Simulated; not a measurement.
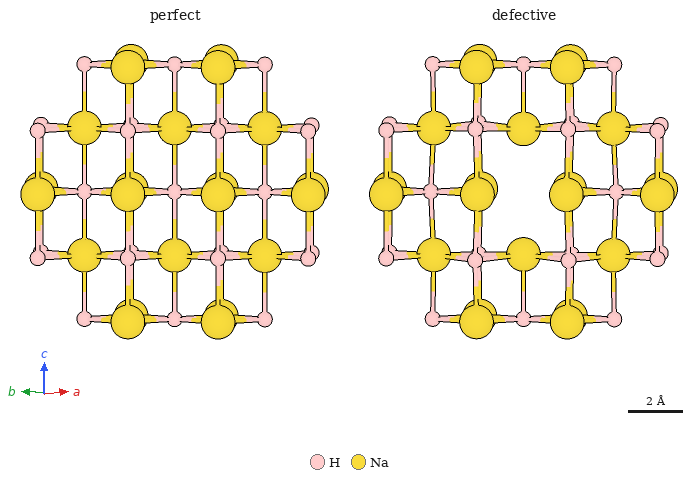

Left: perfect NaH. Right: the same region with one point defect, after relaxing the atoms in a supercell of 64 sites. A ball-and-stick model of the atoms within 6.0 Å of one point, in a slice 5.0 Å thick across the line of sight, seen from a free direction.

Level of theory: DFT, PBEsol, PAW, plane waves. Settings: plane-wave cutoff 420 eV; k-point mesh 1 × 1 × 1; mesh shifted by (0.25, 0.25, 0.25); collinear spin. Fermi-Dirac smearing of 0.01 eV. A uniform background neutralises the charged cell. The axes drawn are those of the host's conventional cell.

What kind of defect was made?

Answer. A hydrogen atom is taken out (a vacancy).

The charge state of the cell is −1.

What does the relaxation do around it?

Answer. Around the empty H site the host had 6 Na at 2.40 Å; after relaxation the nearest atoms are 6 Na at 2.36 to 2.37 Å. Of the host's atoms, a hydrogen atom moves furthest from its site, by 0.11 Å. The cell ends without a net magnetic moment.

Limits of the set-up: the cell is charged, on a uniform background, and energies carry no finite-size correction.

Cost: the PBEsol relaxation behind this (63 atoms in its input) took 15 s (wall time) on one NVIDIA H100 GPU, with 2 threads of AMD EPYC 7R13. Command: `dft run in.yaml --threads 2 --pin off --max-ram 20900MiB --runs-dir r --events-out ev --progress --plain --backend cuda --devices 0, --max-vram 18GiB`. The machine was shared with other jobs. The program was a development build.
